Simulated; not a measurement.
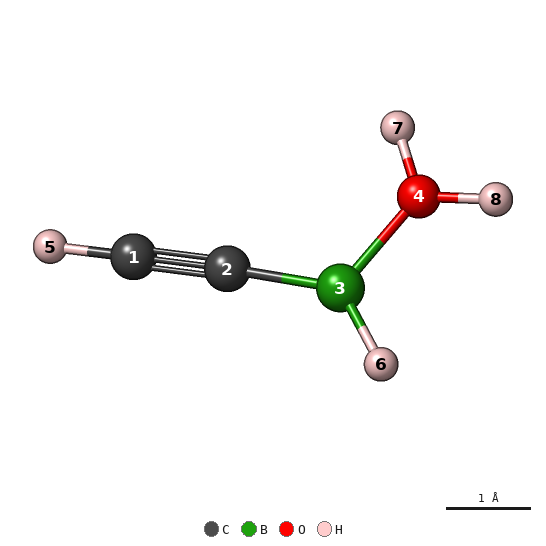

The species has charge +1 and is a spin singlet. The geometry was computed by an optimisation with PBE0-D4/def2-TZVP. No frequency run is at hand to confirm it as a minimum.

What are the angles C2–C1–H5, C1–C2–B3, C2–B3–O4, C2–B3–H6, O4–B3–H6, B3–O4–H7, B3–O4–H8, H7–O4–H8?

| angle | degrees |
| --- | --- |
| C2–C1–H5 | 179.7 |
| C1–C2–B3 | 177.7 |
| C2–B3–O4 | 115.3 |
| C2–B3–H6 | 132.1 |
| O4–B3–H6 | 112.6 |
| B3–O4–H7 | 122.3 |
| B3–O4–H8 | 122.9 |
| H7–O4–H8 | 114.8 |

Timing: the PBE0-D4/def2-TZVP relaxation behind this (8 atoms in its input) took 13 s of wall time on 2 threads of Intel Xeon 6975P-C. The host was shared with other jobs. The program was a development build.
